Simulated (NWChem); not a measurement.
# Run report: CH$_{4}$OSi, single-point calculation

- system: CH$_{4}$OSi, SMILES CO[SiH]
- method: r2SCAN/6-31+G*, RKS, dispersion D3(BJ) (NWChem 7.3.0)

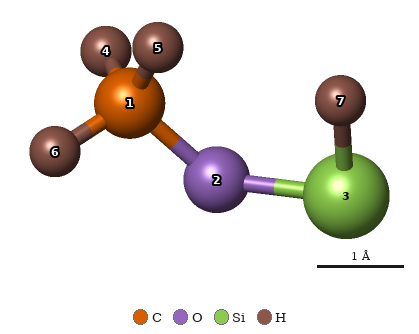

The input geometry (ball-and-stick view, seen at a tilt; atoms are numbered from 1 in the order of the input).

**Input**
```
echo
start input
memory total 2200 mb
charge 0

geometry units au noautosym nocenter noautoz
   C   -0.98479298   0.93584907  -0.62733238
   O   -0.85402393  -0.82537568   1.36840738
   Si   1.48942544  -2.60323002   2.33651407
   H   -2.46633826   0.36004952  -1.94447149
   H    0.82216315   1.05301209  -1.62926517
   H   -1.47026362   2.79156012   0.13592800
   H    3.46381129  -1.71184620   0.36023849
end

basis spherical bse
   * library 6-31+G*
end

dft
   xc r2scan
   disp vdw 4
   grid fine
   convergence energy 1e-08
   iterations 100
   mulliken
   print low
end

task dft
```

Launched with:
```bash
nwchem input.nw > input.out
```

**The program's output**
```
============================== echo of input deck ==============================
echo
start input
memory total 2200 mb
charge 0

geometry units au noautosym nocenter noautoz
   C   -0.98479298   0.93584907  -0.62733238
   O   -0.85402393  -0.82537568   1.36840738
   Si   1.48942544  -2.60323002   2.33651407
   H   -2.46633826   0.36004952  -1.94447149
   H    0.82216315   1.05301209  -1.62926517
   H   -1.47026362   2.79156012   0.13592800
   H    3.46381129  -1.71184620   0.36023849
end

basis spherical bse
   * library 6-31+G*
end

dft
   xc r2scan
   disp vdw 4
   grid fine
   convergence energy 1e-08
   iterations 100
   mulliken
   print low
end

task dft
================================================================================

             Northwest Computational Chemistry Package (NWChem) 7.3.0
             --------------------------------------------------------

           Job information
           ---------------

    nwchem branch   = 7.3.0
    use scalapack   = T
    input           = input.nw
    prefix          = input.
    data base       = ./input.db
    status          = startup
    nproc           =        1

           Memory information
           ------------------

    heap     =     72089594 doubles =      550.0 Mbytes
    stack    =     72089599 doubles =      550.0 Mbytes
    global   =    144179200 doubles =     1100.0 Mbytes (distinct from heap & stack)
    total    =    288358393 doubles =     2200.0 Mbytes
    verify   = yes
    hardfail = no

           Directory information
           ---------------------

  0 permanent = .
  0 scratch   = .

                                NWChem Input Module
                                -------------------

                             Geometry "geometry" -> ""
                             -------------------------

 Output coordinates in a.u. (scale by  1.000000000 to convert to a.u.)

  No.       Tag          Charge          X              Y              Z
 ---- ---------------- ---------- -------------- -------------- --------------
    1 C                    6.0000    -0.98479298     0.93584907    -0.62733238
    2 O                    8.0000    -0.85402393    -0.82537568     1.36840738
    3 Si                  14.0000     1.48942544    -2.60323002     2.33651407
    4 H                    1.0000    -2.46633826     0.36004952    -1.94447149
    5 H                    1.0000     0.82216315     1.05301209    -1.62926517
    6 H                    1.0000    -1.47026362     2.79156012     0.13592800
    7 H                    1.0000     3.46381129    -1.71184620     0.36023849

      Atomic Mass
      -----------

      C                 12.000000
      O                 15.994910
      Si                27.976930
      H                  1.007825

 Effective nuclear repulsion energy (a.u.)     101.0699044817

            Nuclear Dipole moment (a.u.)
            ----------------------------
        X                 Y               Z
 ---------------- ---------------- ----------------
     8.4603794000   -34.9403557700    36.8168915700

            XYZ format geometry
            -------------------
     7
 geometry
 C                    -0.52113004     0.49523004    -0.33197002
 O                    -0.45193003    -0.43677003     0.72413005
 Si                    0.78817006    -1.37757010     1.23643009
 H                    -1.30513010     0.19053001    -1.02897007
 H                     0.43507003     0.55723004    -0.86217006
 H                    -0.77803006     1.47723010     0.07193001
 H                     1.83297013    -0.90587006     0.19063001

 ==============================================================================
                                internuclear distances
 ------------------------------------------------------------------------------
       center one      |      center two      | atomic units |       a.u.
 ------------------------------------------------------------------------------
    2 O                |   1 C                |     2.66496  |     2.66496
    3 Si               |   2 O                |     3.09673  |     3.09673
    4 H                |   1 C                |     2.06431  |     2.06431
    5 H                |   1 C                |     2.06947  |     2.06947
    6 H                |   1 C                |     2.06444  |     2.06444
    7 H                |   3 Si               |     2.93231  |     2.93231
 ------------------------------------------------------------------------------
                         number of included internuclear distances:          6
 ==============================================================================

 ==============================================================================
                                 internuclear angles
 ------------------------------------------------------------------------------
        center 1       |       center 2       |       center 3       |  degrees
 ------------------------------------------------------------------------------
    2 O                |   1 C                |   4 H                |   109.19
    2 O                |   1 C                |   5 H                |   110.92
    2 O                |   1 C                |   6 H                |   109.19
    4 H                |   1 C                |   5 H                |   109.48
    4 H                |   1 C                |   6 H                |   108.53
    5 H                |   1 C                |   6 H                |   109.48
    1 C                |   2 O                |   3 Si               |   130.59
    2 O                |   3 Si               |   7 H                |    97.14
 ------------------------------------------------------------------------------
                            number of included internuclear angles:          8
 ==============================================================================

 Summary of "ao basis" -> "" (spherical)
 ------------------------------------------------------------------------------
       Tag                 Description            Shells   Functions and Types
 ---------------- ------------------------------  ------  ---------------------
 *                          6-31+G*                   on all atoms

                                 NWChem DFT Module
                                 -----------------

                      Basis "ao basis" -> "ao basis" (spherical)
                      -----
  [basis functions not shown]

 Summary of "ao basis" -> "ao basis" (spherical)
 ------------------------------------------------------------------------------
       Tag                 Description            Shells   Functions and Types
 ---------------- ------------------------------  ------  ---------------------
 C                          6-31+G*                  8       18   4s3p1d
 O                          6-31+G*                  8       18   4s3p1d
 Si                         6-31+G*                 10       22   5s4p1d
 H                          6-31+G*                  2        2   2s

  Caching 1-el integrals
   Time after variat. SCF:      0.3

     ---------------------------------------------
      Total Density - Mulliken Population Analysis
     ---------------------------------------------

    Atom       Charge   Shell Charges
 -----------   ------   -------------------------------------------------------
    1 C    6     6.46   2.00  0.70  1.86  0.66  1.02  0.08  0.08  0.06
    2 O    8     8.60   2.00  0.93  3.10  0.91  1.87 -0.19 -0.04  0.02
    3 Si  14    13.44   2.00  2.00  5.97  1.15  1.04  0.81  0.31 -0.03  0.08  0.11
    4 H    1     0.77   0.48  0.28
    5 H    1     0.77   0.48  0.30
    6 H    1     0.77   0.48  0.28
    7 H    1     1.20   0.49  0.71
   Time prior to 1st pass:      0.3

           Memory utilization after 1st SCF pass:
           Heap Space remaining (MW):       36.81            36810866
          Stack Space remaining (MW):       72.09            72089052

   convergence    iter        energy       DeltaE   RMS-Dens  Diis-err    time
 ---------------- ----- ----------------- --------- --------- ---------  ------
 d= 0,ls=0.0,diis     1   -405.0337809795 -5.06D+02  1.86D-02  4.23D-01     1.5
 d= 0,ls=0.0,diis     2   -404.8430256909  1.91D-01  1.30D-02  2.19D+00     2.7
 d= 0,ls=0.0,diis     3   -405.0807014195 -2.38D-01  2.63D-03  3.67D-02     3.8
 d= 0,ls=0.0,diis     4   -405.0838275252 -3.13D-03  9.70D-04  9.48D-03     4.9
 d= 0,ls=0.0,diis     5   -405.0850161927 -1.19D-03  2.97D-04  1.50D-04     6.1
  Resetting Diis
 d= 0,ls=0.0,diis     6   -405.0850392481 -2.31D-05  8.03D-05  6.71D-06     7.3
 d= 0,ls=0.0,diis     7   -405.0850404349 -1.19D-06  2.30D-05  3.15D-07     8.5
 d= 0,ls=0.0,diis     8   -405.0850403453  8.96D-08  1.17D-05  1.16D-06     9.7
 d= 0,ls=0.0,diis     9   -405.0850404818 -1.37D-07  3.40D-06  4.14D-08    10.9
 d= 0,ls=0.0,diis    10   -405.0850404873 -5.51D-09  3.95D-07  1.49D-10    12.1

         Total DFT energy =     -405.085040487301
      One electron energy =     -758.797933726072
           Coulomb energy =      288.938439854024
    Exchange-Corr. energy =      -36.294367045377
 Nuclear repulsion energy =      101.069904481680

    Dispersion correction =       -0.001084051557

 Numeric. integr. density =       31.999998322385

     Total iterative time =     11.8s

     ---------------------------------------------
      Total Density - Mulliken Population Analysis
     ---------------------------------------------

    Atom       Charge   Shell Charges
 -----------   ------   -------------------------------------------------------
    1 C    6     6.50   2.00  0.68  2.05  0.66  0.90  0.10  0.06  0.06
    2 O    8     8.20   2.00  0.91  2.91  0.95  1.71 -0.24 -0.05  0.02
    3 Si  14    13.77   2.00  2.00  5.96  1.13  1.36  0.92  0.22 -0.04  0.07  0.15
    4 H    1     0.79   0.53  0.26
    5 H    1     0.79   0.53  0.27
    6 H    1     0.79   0.53  0.26
    7 H    1     1.16   0.50  0.66

     -------------------------------------------
      Total Density - Lowdin Population Analysis
     -------------------------------------------

    Atom       Charge   Shell Charges
 -----------   ------   -------------------------------------------------------
    1 C    6     6.33   1.99  0.54  1.85  0.38  1.19  0.08  0.18  0.12
    2 O    8     8.72   1.99  0.84  2.75  0.60  1.82  0.16  0.50  0.05
    3 Si  14    13.49   2.00  1.99  5.87  0.81  1.31  0.45  0.57  0.14  0.14  0.21
    4 H    1     0.81   0.49  0.31
    5 H    1     0.81   0.49  0.32
    6 H    1     0.81   0.49  0.31
    7 H    1     1.04   0.50  0.54

 Task  times  cpu:       12.1s     wall:       12.1s
 Total times  cpu:       12.1s     wall:       12.1s
```

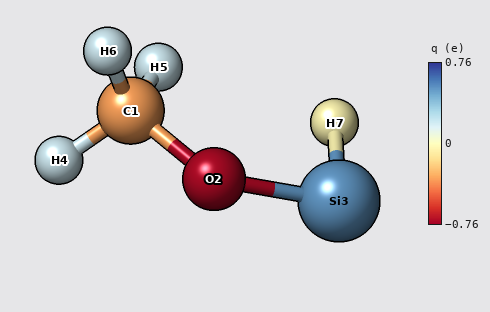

Löwdin charges, as the colour of each atom (ball-and-stick view, seen at a tilt; atoms are numbered from 1 in the order of the input). By element: C −0.33, O −0.72, Si +0.51 and H −0.04 to +0.19 e.

**Results in brief**

| quantity | value |
| --- | --- |
| outcome | converged |
| total energy | −405.085040 hartree |
| dispersion energy | −0.001084 hartree |
| hardware | 1 thread of Intel Xeon (Sapphire Rapids), 16 GiB of memory available, shared host |
| wall time | 13 s |
| peak memory | 0.12 GiB |
